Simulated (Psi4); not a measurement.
# BH2Cl (SMILES BCl) at MP2/CBS (density fitting, density fitting for correlation, extrapolation mp2/cc-pv[tq]z)

Aim: the vertical singlet–triplet gap of BH2Cl at MP2/CBS (density fitting, density fitting for correlation, extrapolation mp2/cc-pv[tq]z), from 2 runs. 

The calculation is run with Psi4 1.11.

9 further runs of the same task are left out: 1 that didn't finish, 8 set aside as unsound or not needed.

### Step 1. The molecule

The species is BH2Cl (4 atoms), meant as a singlet with charge 0. SMILES: `BCl`. The coordinates come from a PBE0-D4/def2-TZVP relaxation.

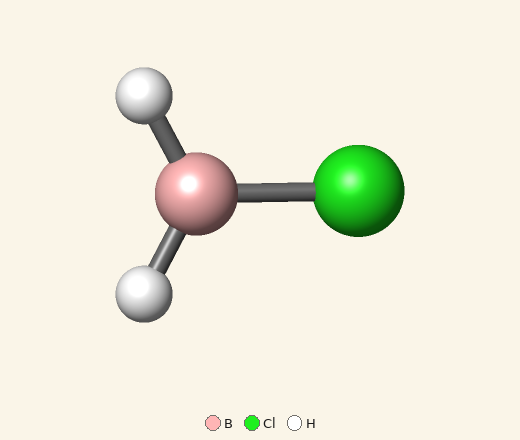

The structure, seen from a chosen angle (boron pink, chlorine green, hydrogen white).

### Step 2. A single-point energy at MP2/CBS (density fitting, density fitting for correlation, extrapolation mp2/cc-pv[tq]z)

calc.inp reads:

```
memory 1.6 GB

molecule {
  0 1
  B
  Cl 1 r2
  H 1 r3 2 a3
  H 1 r4 3 a4 2 d4

  r2 = 1.733129
  r3 = 1.190198
  a3 = 118.12329
  r4 = 1.1901
  a4 = 123.74734
  d4 = -179.99888
}

set scf_type df

E = energy("mp2/cc-pv[tq]z")
```

Run with:

```
$ psi4 calc.inp calc.out -n 1
```

calc.out:

```text
[...]
  Running in c1 symmetry.
[...]
  Nuclear repulsion =   37.783013219518132
[...]
  Multiplicity = 1
[...]
  Nalpha       = 12
  Nbeta        = 12
[...]
    Number of basis functions: 174
[...]
   @DF-RHF iter   1:  -485.39030840661661   -5.41423e-01   7.94485e-04 DIIS/ADIIS
[...]
   @DF-RHF iter  10:  -485.39759632779703   -1.01750e-11   4.43730e-09 DIIS
[...]
    Orbital Energies [Eh]
    ---------------------
    Doubly Occupied:
       1A   -104.838857     2A    -10.566195     3A     -8.032719
       4A     -8.031787     5A     -8.031267     6A     -7.665120
       7A     -1.118523     8A     -0.706923     9A     -0.566457
      10A     -0.543022    11A     -0.488101    12A     -0.439356
[...]
  @DF-RHF Final Energy:  -485.39759632779703
   => Energetics <=
    Nuclear Repulsion Energy =             37.7830132195181321
    One-Electron Energy =                -744.3045683617222039
    Two-Electron Energy =                 221.1239588144070183
    Total Energy =                       -485.3975963277970322
[...]
 Multipole Moments:
 ------------------------------------------------------------------------------------
     Multipole            Electronic (a.u.)      Nuclear  (a.u.)        Total (a.u.)
 ------------------------------------------------------------------------------------
 L = 1.  Multiply by 2.5417464519 to convert [e a0] to [Debye]
 Dipole X            :         -0.0000230            0.0000181           -0.0000049
 Dipole Y            :         -0.0001946            0.0001368           -0.0000578
 Dipole Z            :          2.2943266           -2.6457608           -0.3514341
 Magnitude           :                                                    0.3514342
[...]
```

Wall time 5.4 s (1 thread of Intel Xeon 6975P-C (Granite Rapids), shared host); peak memory 0.4 GiB.

### Step 3. The triplet

bclh2.py reads:

```python
import psi4

psi4.set_memory('1600 MB')
psi4.set_num_threads(1)
psi4.core.set_output_file('psi4.out', False)

geom = psi4.geometry("""
0 3
B     -0.116700     0.021700    -0.075300
Cl     1.365000    -0.395300     0.721200
H     -1.106200    -0.559500     0.240400
H     -0.086600     0.872800    -0.906600
""")

psi4.set_options({
    'reference': 'uhf',
    'scf_type': 'df',
})

e = psi4.energy('mp2/cc-pv[tq]z', molecule=geom)
print('E =', round(e, 9))
```

Run with:

```
$ python bclh2.py
```

psi4.out:

```text
[...]
  Running in c1 symmetry.
[...]
  Nuclear repulsion =   37.783015982108239
[...]
  Multiplicity = 3
[...]
  Nalpha       = 13
  Nbeta        = 11
[...]
    Number of basis functions: 174
[...]
   @DF-UHF iter   1:  -485.17919462891587   -3.30309e-01   1.13219e-03 ADIIS/DIIS
[...]
   @DF-UHF iter  17:  -485.20831798993123   -4.66116e-12   9.29268e-09 DIIS
[...]
   @S^2 Observed:                2.020297548E+00
[...]
    Orbital Energies [Eh]
    ---------------------
    Alpha Occupied:
       1A   -104.957853     2A    -10.680715     3A     -8.163189
       4A     -8.143249     5A     -8.142147     6A     -7.584973
       7A     -1.228739     8A     -0.749164     9A     -0.648572
      10A     -0.588001    11A     -0.573340    12A     -0.494388
      13A     -0.243395
    Alpha Virtual:
      14A      0.159473    15A      0.210573    16A      0.243676
      17A      0.285057    18A      0.289014    19A      0.293150
      20A      0.306569    21A      0.384469    22A      0.408425
      23A      0.444328    24A      0.466093    25A      0.503995
[...]
  @DF-UHF Final Energy:  -485.20831798993123
   => Energetics <=
    Nuclear Repulsion Energy =             37.7830159821082390
    One-Electron Energy =                -742.8580581454887124
    Two-Electron Energy =                 219.8667241734491995
    Total Energy =                       -485.2083179899312313
  UHF NO Occupations:
  HONO-2 :   11  A 1.9962190
  HONO-1 :   12  A 1.0000000
[...]
 Multipole Moments:
 ------------------------------------------------------------------------------------
     Multipole            Electronic (a.u.)      Nuclear  (a.u.)        Total (a.u.)
 ------------------------------------------------------------------------------------
 L = 1.  Multiply by 2.5417464519 to convert [e a0] to [Debye]
 Dipole X            :          3.0921306           -2.2620037            0.8301269
 Dipole Y            :         -0.8701291            0.6365030           -0.2336261
 Dipole Z            :          1.6620875           -1.2158337            0.4462538
 Magnitude           :                                                    0.9709966
[...]
```

The script printed:

```text
E = -485.661265503
```

Wall time 6 s (1 thread of Intel Xeon 6975P-C (Granite Rapids), shared host); peak memory 0.39 GiB.

### Step 4. Outcome

Level: MP2/CBS (density fitting, density fitting for correlation, extrapolation mp2/cc-pv[tq]z).

| quantity | value |
| --- | --- |
| singlet: total energy | -485.85955 Eh |
| singlet: correlation energy | -456.3 mEh |
| triplet: total energy | -485.66127 Eh |
| triplet: correlation energy | -446.5 mEh |
| triplet: ⟨S²⟩ of the reference determinant | 2.020 |
| vertical energy of the triplet above the singlet | 5.396 eV |

**Reading.** At this shape the triplet lies 5.40 eV (521 kJ/mol) above the singlet.
